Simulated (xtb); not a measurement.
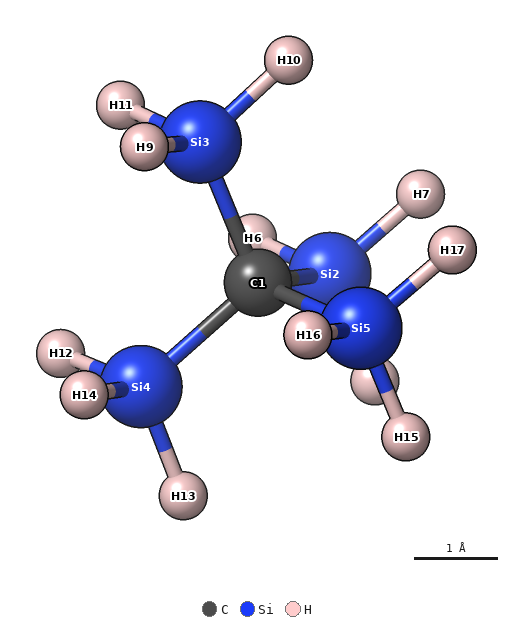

The structure (ball-and-stick view, seen at a tilt; atoms are numbered from 1 in the order of the input). Bond lengths as drawn: C–Si 1.91 Å and H–Si 1.47 Å.

CH₁₂Si₄ (charge +1): energy and gradient calculation

The run: energy and gradient calculation of CH₁₂Si₄ (C(SiH3)4), charge +1, multiplicity 2. Method and program: GFN1-xTB (xtb 6.7.1).

The geometry is that of the parent species in another charge or spin state. The geometry comes from this level: GFN2-xTB.

Input file (start.xyz):
```
17

C     -0.00011000    -0.00002000     0.00000000
Si     0.35219000     1.17631000     1.45788000
Si     1.60237000    -0.91339000    -0.48024000
Si    -1.32482000    -1.27105000     0.51249000
Si    -0.62983000     1.00807000    -1.49004000
H      0.84357000     0.42585000     2.61829000
H      1.36714000     2.16751000     1.08480000
H     -0.86795000     1.88951000     1.85084000
H      1.35828000    -1.82501000    -1.60295000
H      2.64111000     0.04262000    -0.87811000
H      2.10566000    -1.69859000     0.65179000
H     -0.86545000    -2.05901000     1.66127000
H     -2.57133000    -0.59399000     0.88475000
H     -1.61083000    -2.19041000    -0.59403000
H     -1.87095000     1.71097000    -1.14792000
H     -0.89699000     0.12744000    -2.63206000
H      0.36795000     2.00317000    -1.89676000
```

Run on 1 thread of Intel Xeon (Sapphire Rapids), 64 GiB of memory available, shared host.

Launch command:
```bash
xtb start.xyz --chrg 1 --uhf 1 --grad --gfn 1 > xtb.out
```

The program's output:
```
* xtb version 6.7.1
   ID    Z sym.   atoms
    1    6 C      1
    2   14 Si     2-5
    3    1 H      6-17

           -------------------------------------------------
          |                Calculation Setup                |
           -------------------------------------------------

          program call               : xtb start.xyz --chrg 1 --uhf 1 --grad --gfn 1
          coordinate file            : start.xyz
          omp threads                :                     1

           -------------------------------------------------
          |                 G F N 1 - x T B                 |
           -------------------------------------------------

      * Hamiltonian:
        H0-scaling (s, p, d)           1.850000    2.250000    2.000000
        zeta-weighting                 0.000000
      * Dispersion:
        s8                             2.400000
        a1                             0.630000
        a2                             5.000000
        s9                             0.000000
      * Repulsion:
        kExp                           1.500000
        rExp                           1.000000
      * Coulomb:
        alpha                          2.000000
        third order                    atomic
        anisotropic                    false
      * Halogen bond correction:
        rad-scale                      1.300000
        damping                        0.440000

          ...................................................
          :                      SETUP                      :
          :.................................................:
          :  # basis functions                  68          :
          :  # atomic orbitals                  64          :
          :  # shells                           38          :
          :  # electrons                        31          :
          :  # halogen bonds                     0          :
          :  max. iterations                   250          :
          :  Hamiltonian                  GFN1-xTB          :
          :  restarted?                      false          :
          :  GBSA solvation                  false          :
          :  PC potential                    false          :
          :  electronic temp.          300.0000000     K    :
          :  accuracy                    1.0000000          :
          :  -> integral cutoff          0.2500000E+02      :
          :  -> integral neglect         0.1000000E-07      :
          :  -> SCF convergence          0.1000000E-05 Eh   :
          :  -> wf. convergence          0.2000000E-04 e    :
          :  Broyden damping             0.4000000          :
          :  net charge                          1          :
          :  unpaired electrons                  1          :
          ...................................................

 iter      E             dE          RMSdq      gap      omega  full diag
   1    -15.5703834 -0.155704E+02  0.602E+00    5.53       0.0  T
   2    -15.6377104 -0.673270E-01  0.357E+00    5.51       1.0  T
   3    -15.6317313  0.597907E-02  0.104E+00    4.92       1.0  T
   4    -15.6467544 -0.150231E-01  0.380E-01    5.24       1.0  T
   5    -15.6469628 -0.208370E-03  0.644E-02    5.29       1.0  T
   6    -15.6469798 -0.170231E-04  0.460E-02    5.25       1.0  T
   7    -15.6470050 -0.252568E-04  0.392E-03    5.27       6.2  T
   8    -15.6470052 -0.193651E-06  0.782E-04    5.27      31.0  T
   9    -15.6470052 -0.750712E-08  0.166E-04    5.27     146.1  T
  10    -15.6470052 -0.202492E-09  0.922E-05    5.27     263.1  T

   *** convergence criteria satisfied after 10 iterations ***

         #    Occupation            Energy/Eh            Energy/eV
      -------------------------------------------------------------
         1        2.0000           -0.8293766             -22.5685
       ...           ...                  ...                  ...
        10        2.0000           -0.6197890             -16.8653
        11        2.0000           -0.6197702             -16.8648
        12        2.0000           -0.6169142             -16.7871
        13        2.0000           -0.6168396             -16.7851
        14        1.6688           -0.5989728             -16.2989
        15        1.6674           -0.5989667             -16.2987
        16        1.6637           -0.5989511             -16.2983 (HOMO)
        17                         -0.4053703             -11.0307 (LUMO)
        18                         -0.4053238             -11.0294
        19                         -0.3775615             -10.2740
        20                         -0.3652413              -9.9387
        21                         -0.3652151              -9.9380
       ...                                ...                  ...
        64                          1.7061811              46.4276
      -------------------------------------------------------------
                  HL-Gap            0.1935808 Eh            5.2676 eV
             Fermi-level           -0.5502328 Eh          -14.9726 eV

 SCC (total)                   0 d,  0 h,  0 min,  0.022 sec
 SCC setup                      ...        0 min,  0.000 sec (  0.441%)
 Dispersion                     ...        0 min,  0.000 sec (  0.219%)
 classical contributions        ...        0 min,  0.000 sec (  0.095%)
 integral evaluation            ...        0 min,  0.005 sec ( 24.376%)
 iterations                     ...        0 min,  0.005 sec ( 24.582%)
 molecular gradient             ...        0 min,  0.011 sec ( 49.115%)
 printout                       ...        0 min,  0.000 sec (  1.138%)

         :::::::::::::::::::::::::::::::::::::::::::::::::::::
         ::                     SUMMARY                     ::
         :::::::::::::::::::::::::::::::::::::::::::::::::::::
         :: total energy             -15.508702108983 Eh    ::
         :: gradient norm              0.028617065581 Eh/a0 ::
         :: HOMO-LUMO gap              5.267600616890 eV    ::
         ::.................................................::
         :: SCC energy               -15.647005246066 Eh    ::
         :: -> electrostatic           0.082661898779 Eh    ::
         :: repulsion energy           0.147313999011 Eh    ::
         :: dispersion energy         -0.009010861927 Eh    ::
         :: halogen bond corr.         0.000000000000 Eh    ::
         :: add. restraining           0.000000000000 Eh    ::
         :: total charge               1.000000000000 e     ::
         :::::::::::::::::::::::::::::::::::::::::::::::::::::

           -------------------------------------------------
          |                Property Printout                |
           -------------------------------------------------

    * Orbital Energies and Occupations

         #    Occupation            Energy/Eh            Energy/eV
      -------------------------------------------------------------
         1        2.0000           -0.8293766             -22.5685
       ...           ...                  ...                  ...
         4        2.0000           -0.7915539             -21.5393
         5        2.0000           -0.7001506             -19.0521
         6        2.0000           -0.6371093             -17.3366
         7        2.0000           -0.6371057             -17.3365
         8        2.0000           -0.6371010             -17.3364
         9        2.0000           -0.6198226             -16.8662
        10        2.0000           -0.6197890             -16.8653
        11        2.0000           -0.6197702             -16.8648
        12        2.0000           -0.6169142             -16.7871
        13        2.0000           -0.6168396             -16.7851
        14        1.6688           -0.5989728             -16.2989
        15        1.6674           -0.5989667             -16.2987
        16        1.6637           -0.5989511             -16.2983 (HOMO)
        17                         -0.4053703             -11.0307 (LUMO)
        18                         -0.4053238             -11.0294
        19                         -0.3775615             -10.2740
        20                         -0.3652413              -9.9387
        21                         -0.3652151              -9.9380
        22                         -0.3651633              -9.9366
        23                         -0.3198645              -8.7040
        24                         -0.3198004              -8.7022
        25                         -0.3196995              -8.6995
        26                         -0.2594330              -7.0595
        27                         -0.2593951              -7.0585
       ...                                ...                  ...
        64                          1.7061811              46.4276
      -------------------------------------------------------------
                  HL-Gap            0.1935808 Eh            5.2676 eV
             Fermi-level           -0.5502328 Eh          -14.9726 eV

  Mulliken/CM5 charges         n(s)   n(p)   n(d)
     1C    -0.19834 -0.07478   1.182  3.017  0.000
     2Si    0.38779  0.10143   1.325  1.700  0.587
     3Si    0.38775  0.10130   1.325  1.700  0.587
     4Si    0.38774  0.10131   1.325  1.700  0.587
     5Si    0.38772  0.10129   1.325  1.700  0.587
     6H    -0.02936  0.05583   1.029  0.000  0.000
     7H    -0.02955  0.05560   1.030  0.000  0.000
     8H    -0.02926  0.05588   1.029  0.000  0.000
     9H    -0.02946  0.05573   1.029  0.000  0.000
    10H    -0.02923  0.05595   1.029  0.000  0.000
    11H    -0.02947  0.05571   1.029  0.000  0.000
    12H    -0.02938  0.05578   1.029  0.000  0.000
    13H    -0.02944  0.05578   1.029  0.000  0.000
    14H    -0.02935  0.05582   1.029  0.000  0.000
    15H    -0.02943  0.05573   1.029  0.000  0.000
    16H    -0.02933  0.05586   1.029  0.000  0.000
    17H    -0.02941  0.05578   1.029  0.000  0.000

Wiberg/Mayer (AO) data.
largest (>0.10) Wiberg bond orders for each atom

 ---------------------------------------------------------------------------
     #   Z sym  total        # sym  WBO       # sym  WBO       # sym  WBO
 ---------------------------------------------------------------------------
     1   6 C    3.431 --     5 Si   0.808     4 Si   0.808     3 Si   0.808
                             2 Si   0.808
     2  14 Si   3.865 --     7 H    0.878     6 H    0.878     8 H    0.878
                             1 C    0.808     5 Si   0.117     3 Si   0.117
                             4 Si   0.117
     3  14 Si   3.866 --     9 H    0.878    11 H    0.878    10 H    0.878
                             1 C    0.808     4 Si   0.117     2 Si   0.117
                             5 Si   0.117
     4  14 Si   3.866 --    13 H    0.878    12 H    0.878    14 H    0.878
                             1 C    0.808     3 Si   0.117     5 Si   0.117
                             2 Si   0.117
     5  14 Si   3.866 --    17 H    0.878    15 H    0.878    16 H    0.878
                             1 C    0.808     2 Si   0.117     4 Si   0.117
                             3 Si   0.117
     6   1 H    0.959 --     2 Si   0.878
     7   1 H    0.959 --     2 Si   0.878
     8   1 H    0.959 --     2 Si   0.878
     9   1 H    0.959 --     3 Si   0.878
    10   1 H    0.959 --     3 Si   0.878
    11   1 H    0.959 --     3 Si   0.878
    12   1 H    0.959 --     4 Si   0.878
    13   1 H    0.960 --     4 Si   0.878
    14   1 H    0.959 --     4 Si   0.878
    15   1 H    0.959 --     5 Si   0.878
    16   1 H    0.959 --     5 Si   0.878
    17   1 H    0.959 --     5 Si   0.878
 ---------------------------------------------------------------------------

Topologies differ in total number of bonds
Writing topology from bond orders to xtbtopo.mol

 dipole moment from electron density (au)
     X       Y       Z
  -0.0005  -0.0001   0.0002  total (Debye):    0.001

           -------------------------------------------------
          | TOTAL ENERGY              -15.508702108983 Eh   |
          | GRADIENT NORM               0.028617065581 Eh/α |
          | HOMO-LUMO GAP               5.267600616890 eV   |
           -------------------------------------------------

------------------------------------------------------------------------
------------------------------------------------------------------------
 total:
 *  cpu-time:     0 d,  0 h,  0 min,  0.032 sec
 * ratio c/w:     1.000 speedup
 SCF:
 *  cpu-time:     0 d,  0 h,  0 min,  0.022 sec
 * ratio c/w:     1.000 speedup
```

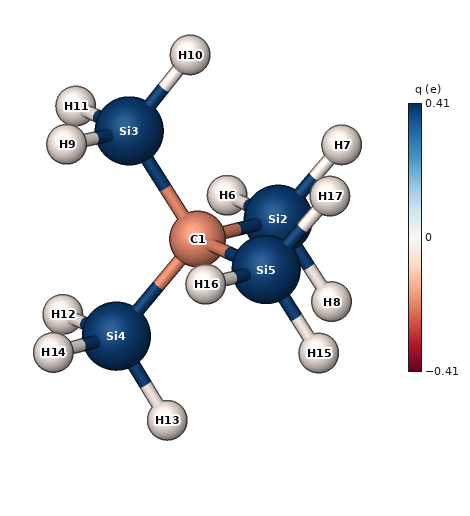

Mulliken charges, as the colour of each atom (ball-and-stick view, seen at a tilt; atoms are numbered from 1 in the order of the input). By element: C −0.20, Si +0.39 and H −0.03 e.

Results in brief:

- outcome: converged
- electrons treated: 31
- total energy: −15.508702 hartree
- dispersion energy: −0.009011 hartree
- basis functions: 68
- largest force: 0.711 eV/Å
- peak memory: 0.07 GiB
